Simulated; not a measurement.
# C₁₆H₂₄F₆MnN₂O₄ (sextet): what the fields show

The calculation's input:

```
crystal:
  periodic: [false, false, false]
  atoms:
    - {symbol: Mn, position_ang: [0.163017, -0.043711, 0.161084]}
    - {symbol: N, position_ang: [0.345089, -0.220669, 2.469454]}
    - {symbol: C, position_ang: [-0.235877, 0.991449, 3.066974]}
    - {symbol: C, position_ang: [-0.384046, -1.412511, 2.926796]}
    - {symbol: C, position_ang: [1.792838, -0.330496, 2.732068]}
    - {symbol: C, position_ang: [2.620113, 0.588782, 1.831525]}
    - {symbol: N, position_ang: [2.441347, 0.281139, 0.401507]}
    - {symbol: C, position_ang: [3.122117, -0.957451, 0.000814]}
    - {symbol: C, position_ang: [2.872641, 1.399167, -0.453022]}
    - {symbol: H, position_ang: [-0.166519, 0.964893, 4.181345]}
    - {symbol: H, position_ang: [-1.299045, 1.066156, 2.770239]}
    - {symbol: H, position_ang: [0.268972, 1.896824, 2.684191]}
    - {symbol: H, position_ang: [-0.307164, -1.546242, 4.032956]}
    - {symbol: H, position_ang: [0.009665, -2.305809, 2.407430]}
    - {symbol: H, position_ang: [-1.451597, -1.305783, 2.652473]}
    - {symbol: H, position_ang: [2.085357, -1.386282, 2.561529]}
    - {symbol: H, position_ang: [2.026641, -0.107390, 3.802066]}
    - {symbol: H, position_ang: [3.696240, 0.523379, 2.128959]}
    - {symbol: H, position_ang: [2.311859, 1.642852, 1.983701]}
    - {symbol: H, position_ang: [4.229204, -0.873933, 0.125283]}
    - {symbol: H, position_ang: [2.891392, -1.165881, -1.060763]}
    - {symbol: H, position_ang: [2.751209, -1.817995, 0.587547]}
    - {symbol: H, position_ang: [3.965160, 1.601801, -0.342601]}
    - {symbol: H, position_ang: [2.656509, 1.146205, -1.508651]}
    - {symbol: H, position_ang: [2.291753, 2.304869, -0.200033]}
    - {symbol: O, position_ang: [-1.949836, -0.030565, 0.152149]}
    - {symbol: C, position_ang: [-2.638206, 0.821565, -0.500119]}
    - {symbol: C, position_ang: [-3.954857, 0.353182, -1.076734]}
    - {symbol: C, position_ang: [-2.214097, 2.160656, -0.756769]}
    - {symbol: C, position_ang: [-0.971670, 2.663813, -0.353263]}
    - {symbol: C, position_ang: [-0.629981, 4.135317, -0.647200]}
    - {symbol: F, position_ang: [-0.496521, 4.820442, 0.515496]}
    - {symbol: F, position_ang: [-1.563117, 4.770402, -1.390839]}
    - {symbol: F, position_ang: [0.550926, 4.223932, -1.305027]}
    - {symbol: O, position_ang: [-0.038659, 2.050268, 0.268116]}
    - {symbol: H, position_ang: [-4.375475, -0.456656, -0.451270]}
    - {symbol: H, position_ang: [-3.758251, -0.063416, -2.087916]}
    - {symbol: H, position_ang: [-4.687816, 1.174827, -1.188995]}
    - {symbol: H, position_ang: [-2.884000, 2.825016, -1.316008]}
    - {symbol: O, position_ang: [0.241595, -2.152523, 0.001020]}
    - {symbol: C, position_ang: [-0.354056, -2.800191, -0.925597]}
    - {symbol: C, position_ang: [-0.818515, -4.198747, -0.581832]}
    - {symbol: C, position_ang: [-0.624718, -2.277608, -2.220385]}
    - {symbol: C, position_ang: [-0.280924, -0.971575, -2.611771]}
    - {symbol: C, position_ang: [-0.778468, -0.465396, -3.979526]}
    - {symbol: F, position_ang: [-1.835950, 0.373172, -3.796205]}
    - {symbol: F, position_ang: [-1.193204, -1.459749, -4.799582]}
    - {symbol: F, position_ang: [0.179676, 0.227562, -4.622072]}
    - {symbol: O, position_ang: [0.350650, -0.096043, -1.936486]}
    - {symbol: H, position_ang: [-1.631557, -4.130769, 0.172210]}
    - {symbol: H, position_ang: [0.011662, -4.759608, -0.106558]}
    - {symbol: H, position_ang: [-1.192510, -4.761129, -1.457489]}
    - {symbol: H, position_ang: [-1.158985, -2.909542, -2.940221]}
basis:
  gaussian: {orbitals: def2-TZVP, fitting: {mean_field: def2-universal-jkfit}, initial_orbitals: start.molden}
magnetization: {spin_polarized: true, initial_magnetization: 5}
hamiltonian: {xc: pbe0, dispersion: d4}
scf: {omitted_lower_state_checks: [starts]}
output: {orbitals: {seedname: orbitals}}
```

Launched as:

```sh
dft run in.yaml --threads 4 --pin off --events-out ev --progress --plain --max-ram 46080MiB --backend cuda --devices 0, --max-vram 37GiB
```

Geometry: PBE-D4/def2-SVP.

Method: UKS PBE0-D4/def2-TZVP.

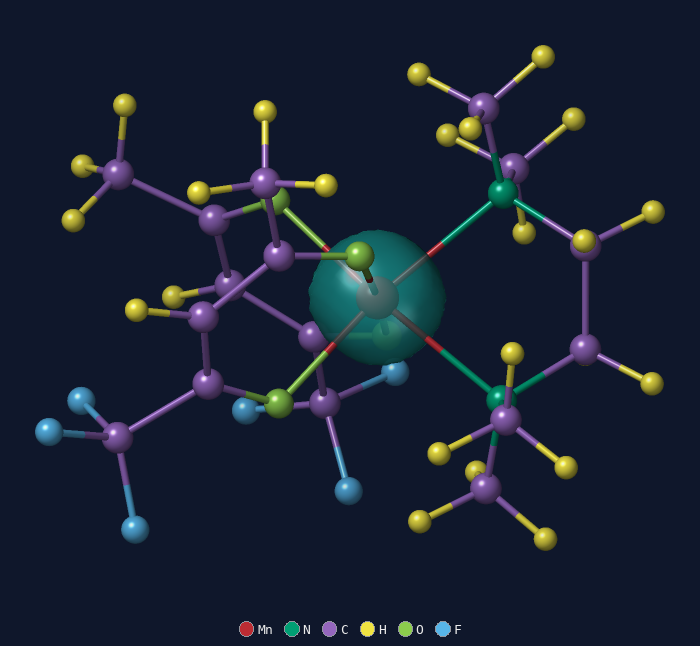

Figure 1. Isosurface of the spin density at +0.2 e/Å³ (teal), seen from one side.

Q: Describe the spin distribution.

A: The unpaired spin (5 electrons) lies mostly on Mn1 (about 4.6), in electrons by Hirshfeld's partition.

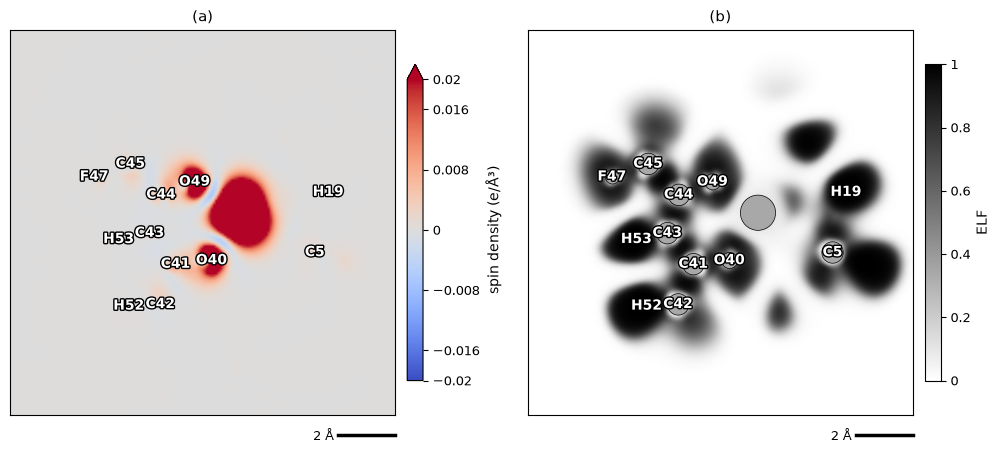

Figure 2. (a) spin density; (b) ELF on the plane of atoms C41, C43 and C44. Grey discs cover the atomic cores in the ELF map.

Q: Read the bonding off the picture.

A: Atoms in the plane: C, H, O and F.
C–O (1.27 Å): the ELF peaks at about 0.85 between the atoms: a short, strongly polar bond.
C–F (1.35 Å): the ELF peaks at about 0.80 between the atoms; a polar covalent bond.
C–C (1.42 Å): the ELF peaks at about 0.95 between the atoms, as expected for localised, covalent bonding.
C–H (1.11 Å): the ELF climbs to about 1 towards the hydrogen, as it does in any bond to H (a covalent bond by its length).
The ELF also peaks beside F47, away from the bonds: non-bonding electrons, paired or unpaired.

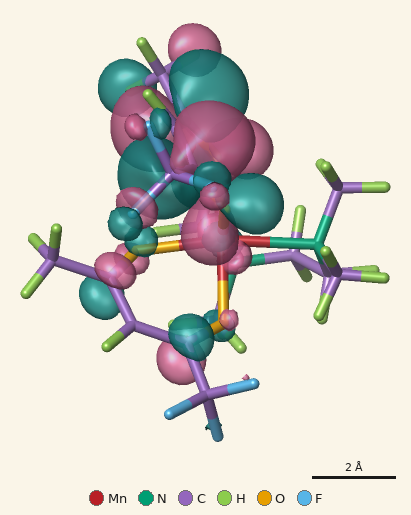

Figure 3. One frontier orbital at ±0.06 Å⁻³ᐟ² (teal and pink are the two phases), seen at an oblique angle.

Q: Which orbital is it: HOMO (α) or LUMO (α)?

A: The LUMO (α), at −1.60 eV. Its weight (Hirshfeld) is mainly on C44 (about 20 %), C41 (about 20 %), O49 (about 15 %), O40 (about 10 %) and C43 (about 5 %).

Timing: the PBE0-D4/def2-TZVP single point behind this (53 atoms in its input) took 10 s on one NVIDIA H100 GPU, with 4 threads of AMD EPYC 7R13. The host and GPU were shared with other jobs. The program was a development build.
